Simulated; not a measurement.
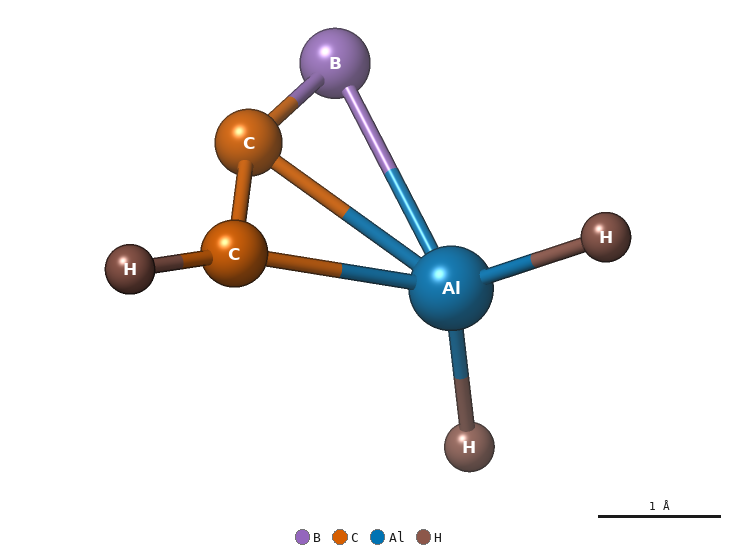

Rendered structure (ball-and-stick style).

Charge −1, singlet. The geometry was computed by an optimisation with PBE0-D4/def2-TZVPD. No frequency run is at hand to confirm it as a minimum.

> What is the molecular formula?

C2H3AlB(-), 7 atoms: 2 carbon, 3 hydrogen, 1 aluminium and 1 boron.

> How many sets of symmetry-equivalent atoms are there?

6: 1 B, 1 C, 1 C, 1 Al, 1 H, 2 H.

> Count the bonded pairs by element.

2 C–Al, 2 Al–H, 1 C–B, 1 C–H, 1 C–C, 1 Al–B. Sticks follow a distance rule.

> Give the symmetry (Schoenflies symbol).

Cs.

A run of the PBE0-D4/def2-TZVPD calculation behind this (7 atoms in its input) took 31 s on 2 threads of Arm Neoverse V2. The host was shared, so the time is rough. The program was a development build.
